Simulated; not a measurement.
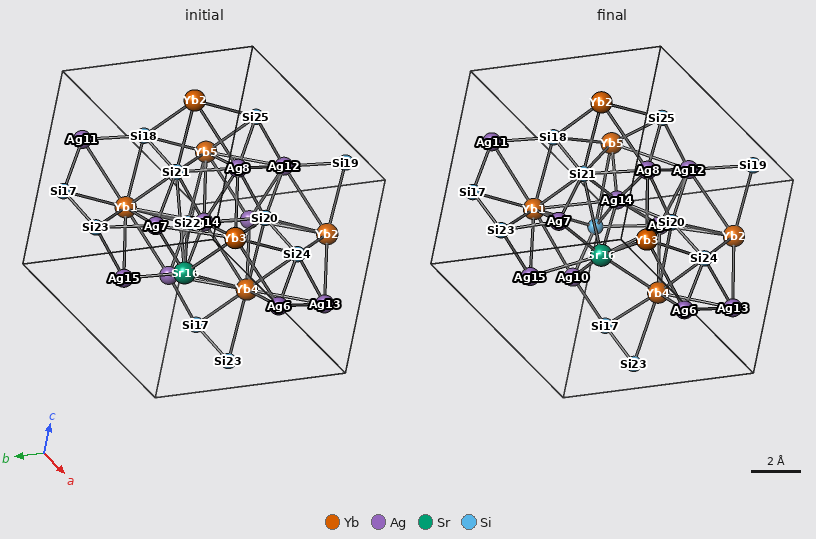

The structure of a defect cell of composition SrYb5Si9Ag10 before (left) and after (right) a relaxation, at one scale.

A ball-and-stick model of the cell of the calculation (origin shifted), seen from a free direction.

Atoms near the defect were shaken at random by about 0.05 Å in each direction, so part of the fall in energy undoes that.

Level of theory: DFT PBEsol, scalar-relativistic, plane waves, PAW.

Input file:
```yaml
crystal:
  lattice:
    - [-2.0634941124, 6.1904823373, 5.2763159625]
    - [6.1904823373, 2.0634941124, -5.2763159625]
    - [-6.1904823373, -2.0634941124, -5.2763159625]
  atoms:
    - { symbol: Yb, position: [0.6, 0.4, 0.2] }
    - { symbol: Yb, position: [0.2, 0.8, 0.4] }
    - { symbol: Yb, position: [0.4, 0.6, 0.8] }
    - { symbol: Yb, position: [0.0, 0.0, 0.0] }
    - { symbol: Yb, position: [0.8, 0.2, 0.6] }
    - { symbol: Ag, position: [0.7, 0.55, 0.65] }
    - { symbol: Ag, position: [0.2960819685, 0.9535670328, 0.8376703045] }
    - { symbol: Ag, position: [0.5, 0.75, 0.25] }
    - { symbol: Ag, position: [0.1, 0.15, 0.45] }
    - { symbol: Ag, position: [0.8992557575, 0.3503307724, 0.0479069973] }
    - { symbol: Ag, position: [0.3, 0.45, 0.35] }
    - { symbol: Ag, position: [0.9, 0.85, 0.55] }
    - { symbol: Ag, position: [0.1, 0.65, 0.95] }
    - { symbol: Ag, position: [0.6942006607, 0.0418286814, 0.1430029115] }
    - { symbol: Ag, position: [0.5063262967, 0.2496185614, 0.748373922] }
    - { symbol: Sr, position: [0.5919944645, 0.0018350956, 0.8036242015] }
    - { symbol: Si, position: [0.2, 0.4075384795, 0.0075384795] }
    - { symbol: Si, position: [0.4, 0.2075384795, 0.4075384795] }
    - { symbol: Si, position: [0.0, 0.6075384795, 0.6075384795] }
    - { symbol: Si, position: [0.8, 0.8075384795, 0.2075384795] }
    - { symbol: Si, position: [0.4, 0.9924615205, 0.1924615205] }
    - { symbol: Si, position: [0.0, 0.3924615205, 0.3924615205] }
    - { symbol: Si, position: [0.2, 0.1924615205, 0.7924615205] }
    - { symbol: Si, position: [0.8, 0.5924615205, 0.9924615205] }
    - { symbol: Si, position: [0.5893199315, 0.7873880166, 0.5829686541] }
basis:
  ecutwfc: 420
  xc_grid: 2
kpoints:
  mp_grid: { grid: [3, 3, 3], shift: [0.0, 0.0, 0.0] }
hamiltonian:
  xc: pbesol
scf:
  occupations: { method: gaussian, width: 0.05 }
output:
  forces: true
  stress: false
  eigenvalues: true
  write_density: true
  write_potential: true
  elf: true
  volumetric_format: npy
relax:
  adjacent_minimum: "off"
  f_tol: 0.03
  max_steps: 40
```

Command:
```bash
dft run input.yaml --threads 8 --pin off --max-ram 14336MiB --backend cpu --events-out ev --progress --plain --runs-dir out
```

**What changed between the two?**

The largest move is that of Ag14, 1.10 Å along [1 1 3]. Largest moves by element: Ag 1.10 Å, Sr 0.89 Å, Yb 0.39 Å, Si 0.23 Å. The lattice vectors keep their values. Near-neighbour distances that change, for instance: Yb3–Ag14 3.287 → 4.318 Å, Sr16–Si20 4.133 → 3.240 Å, Yb4–Ag14 3.335 → 4.172 Å, Yb2–Sr16 3.090 → 3.850 Å. Bonds break, among them: Yb3–Ag14 (3.29 → 4.32 Å). The energy falls by 2.936 eV per cell of the calculation in 8 geometry steps. Largest force component: 5.3 eV/Å at the start, 0.017 eV/Å at the end.

Limits of the set-up: the periodic images lie only 8.4 Å apart, so the values are limited by the cell's size; 4f states are treated without a Hubbard U.

Run time: the PBEsol relaxation behind this (25 atoms in its input) took 6.5 min of wall time on 8 threads of Arm Neoverse V2, with a peak memory of 4.1 GiB. The host was shared, and the program was a development build.
